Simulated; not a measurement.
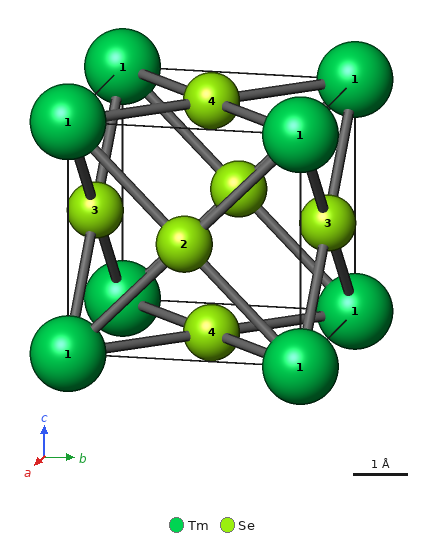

The starting structure (ball-and-stick view of the cell of the calculation, seen slightly off an axis; atoms are numbered from 1 in the order of the input). An atom can appear more than once, as a periodic image.

# TmSe3: geometry relaxation (part 1 of 2)

TmSe3 (Pm-3m, 4 atoms in the cell), computed with DFT PBE, scalar-relativistic, plane waves, PAW; 4f electrons in the core of a trivalent norm-conserving potential, no spin polarisation.

The structure was made by a generator, so it may or may not be a known phase. Figures and captions count atoms from 1; the log counts them from 0 in places.

**The input**
```yaml
crystal:
  lattice:
    - [4.4343781906, 0.0, 0.0]
    - [0.0, 4.4343781906, 0.0]
    - [0.0, 0.0, 4.4343781906]
  atoms:
    - { symbol: Tm, position: [0.0, 0.0, 0.0] }
    - { symbol: Se, position: [0.0, 0.5, 0.5] }
    - { symbol: Se, position: [0.5, 0.0, 0.5] }
    - { symbol: Se, position: [0.5, 0.5, 0.0] }
basis:
  ecutwfc: 690
kpoints:
  mp_grid: { grid: [10, 10, 10] }
hamiltonian:
  xc: pbe
  pseudopotentials:
    kind: paw
    paw: { Tm: "pseudopotentials/pbe/nc/lanthanide_3plus/Tm.nc.paw" }
scf:
  occupations: { method: gaussian, width: 0.1 }
output:
  forces: true
  stress: true
  eigenvalues: true
  write_density: true
  write_potential: true
  elf: true
  volumetric_format: npy
relax:
  adjacent_minimum: "off"
  f_tol: 0.01
  max_steps: 80
  cell: { stress_tol: 0.05 }
```

Machine: 1 thread of AMD EPYC (Zen 3), 189 GiB of memory available, shared host.

Command:
```bash
dft run input.yaml --threads 1 --pin off --max-ram 2560MiB --backend cpu --events-out ev --progress --plain --runs-dir out
```

**Output**
```
Tm: read from a norm-conserving record beside PAW files; such a site has no one-centre terms, and under a hybrid no exact exchange with its core (scaled_semilocal), whatever hamiltonian.pseudopotentials.frozen_core_exchange says
Engine: dft, x86_64-unknown-linux-gnu
Pseudopotentials: kind: paw
Pseudopotential: Tm, nc, valence charge 11, recommended cutoff 680.284656 eV (normal), [file]
Pseudopotential: Se, paw, valence charge 16, recommended cutoff 420 eV (normal), Se.paw
Functional definition: PBE
  parameter kappa = 0.804
  parameter beta = 0.06672455060314922
  exchange = pbe_x(kappa = kappa, mu = beta*pi^2/3)
  correlation = pbe_c(beta = beta)
Crystal: 4 atoms, lattice volume = 87.196 Å³
Basis set: ecut = 690 eV, 3695 PW (Γ), exchange–correlation on 80×80×80 points (8 copies of the dense FFT grid, shifted against one another)
Bands: 36, of which v1, the nominal top of the filled ones, is band 30 counted from 1 (29 counted from 0)
Symmetry: 48 space group operations
Space group: Pm-3m (ITA 221), of the structure as read, at distance tolerance 4.4e-5 Å
k-points: 56 of 1000
Non-local potential: Tm, projectors of the file, l = 0: 2, l = 1: 2, l = 2: 2, l = 3: 1
Non-local potential: Se, projectors of the file, l = 0: 2, l = 1: 2, l = 2: 3, l = 3: 1
PAW form: soft (Blöchl's): semilocal exchange-correlation on the pseudo side does not see the compensation charge
PAW one-centre angular grid: Se, 590 points (default); XC on 64 Gauss nodes
Initial density: superposition of atomic densities (chi_scale 0.1, normalization cell, long waves kept (reshape's long-wave potential 0.00 eV rms))
Initial wavefunctions: pseudopotential atomic-orbital guess
Functional: x = pbe(κ = 0.804, μ = 0.2195149727645171), c = pbe(β = 0.06672455060314922)
SCF iter   1: F=—  HF=-17658.525753 eV  |F-HF|=—  |Δ(HF+E_count)|=         —  Δρ=4.68e-2  dr2=4.93e0  ethr=3.10e-3  ⟨swp⟩=5.3  Hψ=6784  notcnv=0
preconditioner: auto → Kerker (q_TF=auto, 2.556 Å⁻¹)  [metal: Δε(μ)=0.010 eV  Ē_g=7.738 eV  σ=0.100 eV  W_gap=0.06  n_scr=26 (ndim 8)  ℏωp=18.2 eV  f_vac=0.000  D(μ)=3.08/eV (n_scr^D=26)]
SCF iter   2: F=—  HF=-17657.662333 eV  |F-HF|=—  |Δ(HF+E_count)|=   8.63e-1  Δρ=2.15e-2  dr2=9.21e-1  ethr=3.10e-3  ⟨swp⟩=2.0  Hψ=2756  notcnv=0  defer=58
SCF iter   3: F=—  HF=-17657.408521 eV  |F-HF|=—  |Δ(HF+E_count)|=   2.54e-1  Δρ=6.62e-3  dr2=8.75e-2  ethr=1.56e-3  ⟨swp⟩=2.2  Hψ=2671  notcnv=0  defer=57
SCF iter   4: F=—  HF=-17657.385798 eV  |F-HF|=—  |Δ(HF+E_count)|=   2.27e-2  Δρ=2.60e-3  dr2=1.03e-2  ethr=1.48e-4  ⟨swp⟩=2.7  Hψ=3560  notcnv=0  defer=63
SCF iter   5: F=—  HF=-17657.384285 eV  |F-HF|=—  |Δ(HF+E_count)|=   1.51e-3  Δρ=1.15e-3  dr2=1.49e-3  ethr=1.74e-5  ⟨swp⟩=2.2  Hψ=2669  notcnv=0  defer=63
SCF iter   6: F=—  HF=-17657.384312 eV  |F-HF|=—  |Δ(HF+E_count)|=   2.65e-5  Δρ=2.73e-4  dr2=7.55e-5  ethr=2.53e-6  ⟨swp⟩=2.8  Hψ=3430  notcnv=0  defer=63
SCF iter   7: F=—  HF=-17657.384355 eV  |F-HF|=—  |Δ(HF+E_count)|=   4.34e-5  Δρ=4.68e-5  dr2=1.82e-6  ethr=1.28e-7  ⟨swp⟩=3.0  Hψ=3650  notcnv=0  defer=63
SCF iter   8: F=—  HF=-17657.384357 eV  |F-HF|=—  |Δ(HF+E_count)|=   1.93e-6  Δρ=1.46e-5  dr2=3.52e-7  ethr=3.08e-9  ⟨swp⟩=2.0  Hψ=2559  notcnv=0  defer=63
SCF iter   9: F=-17657.384357 eV  HF=-17657.384357 eV  |F-HF|=1.05e-8  |Δ(HF+E_count)|=   4.02e-8  Δρ=2.96e-6  dr2=1.81e-8  ethr=1.69e-10  ⟨swp⟩=13.1  Hψ=13298  notcnv=0
SCF 1 converged in 9 iterations: F = -17657.384357 eV  dr2 = 1.81e-8
  greatest PAW one-centre occupation: 1.000 electrons in one spin orbital (limit 2), on the Se atom at site 2 (counted from 0), in its partial waves of l = 2
relax step   1: F+E_penalty+E_count = -17657.38435702 eV  Δ(F+E_penalty+E_count) = +0.000e0 eV  max|allowed force component| = 9.171e-30 eV/Å  Δτ_max = 0.0000 Å  P = -0.327 GPa  Ω = 87.196 Å³  (9 SCF iters, dr2 threshold 1.00e-7 eV, accepted)
Crystal: 4 atoms, lattice volume = 86.517 Å³
Basis set: ecut = 690 eV, 3575 PW (Γ), exchange–correlation on 80×80×80 points (8 copies of the dense FFT grid, shifted against one another)
Initial density: handed on by an earlier stage of this run
Initial wavefunctions: those handed on with the density
iter 1 solved again at ethr=1.44e-6 eV; its pass at ethr=3.10e-3 eV (dr2=8.50e-4 eV) is discarded
SCF iter   1: F=—  HF=-17657.385224 eV  |F-HF|=—  |Δ(HF+E_count)|=         —  Δρ=5.01e-4  dr2=7.64e-4  ethr=1.44e-6  ⟨swp⟩=2.1  Hψ=8610  notcnv=0
preconditioner: auto → Kerker (q_TF=auto, 2.560 Å⁻¹)  [metal: Δε(μ)=0.029 eV  Ē_g=8.484 eV  σ=0.100 eV  W_gap=0.16  n_scr=26 (ndim 8)  ℏωp=18.3 eV  f_vac=0.000  D(μ)=3.41/eV (n_scr^D=26)]
SCF iter   2: F=—  HF=-17657.385087 eV  |F-HF|=—  |Δ(HF+E_count)|=   1.37e-4  Δρ=3.00e-4  dr2=2.96e-4  ethr=1.29e-6  ⟨swp⟩=1.4  Hψ=2036  notcnv=0
SCF iter   3: F=—  HF=-17657.384999 eV  |F-HF|=—  |Δ(HF+E_count)|=   8.75e-5  Δρ=7.35e-5  dr2=7.51e-6  ethr=5.01e-7  ⟨swp⟩=2.0  Hψ=2397  notcnv=0
SCF iter   4: F=—  HF=-17657.385007 eV  |F-HF|=—  |Δ(HF+E_count)|=   8.11e-6  Δρ=4.17e-5  dr2=2.09e-6  ethr=1.27e-8  ⟨swp⟩=2.0  Hψ=3582  notcnv=0
SCF iter   5: F=-17657.385007 eV  HF=-17657.385007 eV  |F-HF|=3.51e-8  |Δ(HF+E_count)|=   2.51e-7  Δρ=1.33e-5  dr2=1.55e-7  ethr=4.54e-10  ⟨swp⟩=5.4  Hψ=12481  notcnv=0
SCF 2 converged in 5 iterations: F = -17657.385007 eV  dr2 = 1.55e-7
  greatest PAW one-centre occupation: 1.000 electrons in one spin orbital (limit 2), on the Se atom at site 1 (counted from 0), in its partial waves of l = 2
relax step   2: F+E_penalty+E_count = -17657.38500705 eV  Δ(F+E_penalty+E_count) = -6.500e-4 eV  max|allowed force component| = 1.331e-30 eV/Å  Δτ_max = 0.0000 Å  P = +0.253 GPa  Ω = 86.517 Å³  energy of the carried Pulay correction = +4.844e-4 eV  (5 SCF iters, dr2 threshold 2.68e-7 eV, accepted)
Crystal: 4 atoms, lattice volume = 86.812 Å³
iter 1 solved again at ethr=2.70e-7 eV; its pass at ethr=3.10e-3 eV (dr2=1.59e-4 eV) is discarded
SCF iter   1: F=—  HF=-17657.385059 eV  |F-HF|=—  |Δ(HF+E_count)|=         —  Δρ=2.18e-4  dr2=1.42e-4  ethr=2.70e-7  ⟨swp⟩=2.1  Hψ=8590  notcnv=0
preconditioner: auto → Kerker (q_TF=auto, 2.558 Å⁻¹)  [metal: Δε(μ)=0.025 eV  Ē_g=8.484 eV  σ=0.100 eV  W_gap=0.14  n_scr=26 (ndim 8)  ℏωp=18.3 eV  f_vac=0.000  D(μ)=3.40/eV (n_scr^D=26)]
SCF iter   2: F=—  HF=-17657.385043 eV  |F-HF|=—  |Δ(HF+E_count)|=   1.54e-5  Δρ=1.31e-4  dr2=5.49e-5  ethr=2.41e-7  ⟨swp⟩=1.3  Hψ=2040  notcnv=0
SCF iter   3: F=—  HF=-17657.385027 eV  |F-HF|=—  |Δ(HF+E_count)|=   1.63e-5  Δρ=3.05e-5  dr2=1.24e-6  ethr=9.31e-8  ⟨swp⟩=2.0  Hψ=2398  notcnv=0
SCF iter   4: F=—  HF=-17657.385027 eV  |F-HF|=—  |Δ(HF+E_count)|=   3.10e-7  Δρ=1.76e-5  dr2=3.60e-7  ethr=2.70e-10  ⟨swp⟩=9.0  Hψ=15369  notcnv=0
SCF iter   5: F=-17657.385027 eV  HF=-17657.385027 eV  |F-HF|=4.95e-9  |Δ(HF+E_count)|=   4.54e-8  Δρ=5.43e-6  dr2=2.74e-8  ethr=2.70e-10  ⟨swp⟩=7.4  Hψ=11216  notcnv=0
SCF 3 converged in 5 iterations: F = -17657.385027 eV  dr2 = 2.74e-8
  Residual-converged pass: ⟨swp⟩=1.0  Hψ=2240  notcnv=0  max |occ|·‖R‖ = 7.0e-9 eV (tolerance 1.0e-8 eV)  dr2=2.74e-8  dr2_onsite=1.95e-9  max |Δocc| = 2.7e-11
relax step   3: F+E_penalty+E_count = -17657.38502674 eV  Δ(F+E_penalty+E_count) = -1.969e-5 eV  max|allowed force component| = 3.648e-30 eV/Å  Δτ_max = 0.0000 Å  P = -0.001 GPa  Ω = 86.812 Å³  energy of the carried Pulay correction = +2.738e-4 eV  (5 SCF iters, dr2 threshold 1.59e-7 eV, accepted)
Initial wavefunctions: pseudopotential atomic-orbital guess (no wavefunctions were taken with the density)
iter 1 solved again at ethr=1.84e-8 eV; its pass at ethr=3.10e-3 eV (dr2=1.08e-5 eV) is discarded
SCF iter   1: F=—  HF=-17657.384740 eV  |F-HF|=—  |Δ(HF+E_count)|=         —  Δρ=1.42e-5  dr2=3.68e-8  ethr=1.84e-8  ⟨swp⟩=3.7  Hψ=13130  notcnv=0
preconditioner: auto → Kerker (q_TF=auto, 2.558 Å⁻¹)  [metal: Δε(μ)=0.028 eV  Ē_g=8.479 eV  σ=0.100 eV  W_gap=0.16  n_scr=26 (ndim 8)  ℏωp=18.3 eV  f_vac=0.000  D(μ)=3.41/eV (n_scr^D=26)]
SCF iter   2: F=—  HF=-17657.384750 eV  |F-HF|=—  |Δ(HF+E_count)|=   9.30e-6  Δρ=7.83e-6  dr2=1.87e-8  ethr=6.24e-11  ⟨swp⟩=1.8  Hψ=2399  notcnv=0
SCF iter   3: F=—  HF=-17657.384750 eV  |F-HF|=—  |Δ(HF+E_count)|=   1.62e-8  Δρ=1.51e-6  dr2=2.17e-9  ethr=3.17e-11  ⟨swp⟩=2.0  Hψ=2684  notcnv=0
SCF iter   4: F=—  HF=-17657.384750 eV  |F-HF|=—  |Δ(HF+E_count)|=  5.93e-10  Δρ=4.95e-7  dr2=2.72e-10  ethr=3.68e-12  ⟨swp⟩=2.0  Hψ=3599  notcnv=0
SCF iter   5: F=-17657.384750 eV  HF=-17657.384750 eV  |F-HF|=7.28e-12  |Δ(HF+E_count)|=  1.31e-10  Δρ=1.12e-7  dr2=7.17e-12  ethr=1.00e-12  ⟨swp⟩=3.9  Hψ=9391  notcnv=0
SCF 4 converged in 5 iterations: F = -17657.384750 eV  dr2 = 7.17e-12
relax step   4: F+E_penalty+E_count = -17657.38474969 eV  Δ(F+E_penalty+E_count) = +2.771e-4 eV  max|allowed force component| = 3.545e-30 eV/Å  Δτ_max = 0.0000 Å  P = -0.006 GPa  Ω = 86.812 Å³  stress off target by 6.48e-3 GPa  SCF on the basis re-selected at this cell (its energy is not comparable with the rows above)  (5 SCF iters)
```

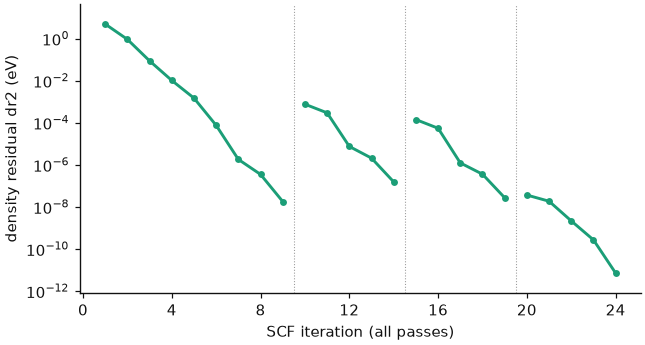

Convergence of the self-consistent field: density residual dr2 against the SCF iteration. The dotted lines part the SCF passes of the relaxation: geometry steps, rejected trials and re-solves on a re-selected basis. The passes take 9, 5, 5 and 5 iterations.

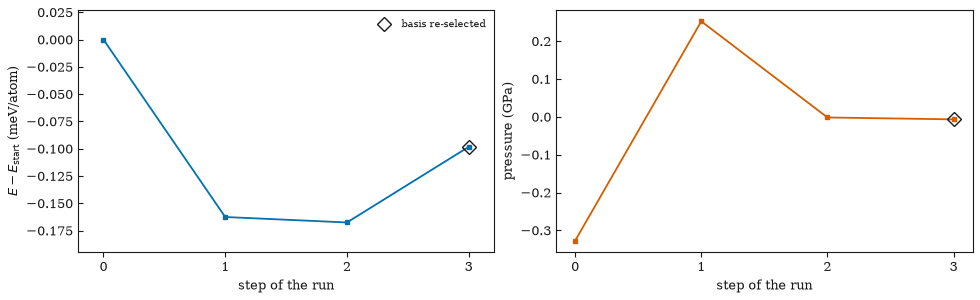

Progress of the relaxation, step by step (the first geometry is step 0 here and step 1 in the log). The atoms keep their places relative to the cell (all moves are under 0.005 Å). The energy falls by 0.2 meV per atom in 2 geometry steps. All forces vanish by symmetry, so only the cell relaxes. The pressure goes from −0.33 to −0.01 GPa. A last SCF at the same geometry on a re-selected plane-wave basis shifts the energy by +0.1 meV per atom.

Timing: the PBE cell relaxation behind this (4 atoms in its input) took 3.4 min (wall time) on one thread of AMD EPYC (Zen 3). The machine was shared, and the program was a development build.
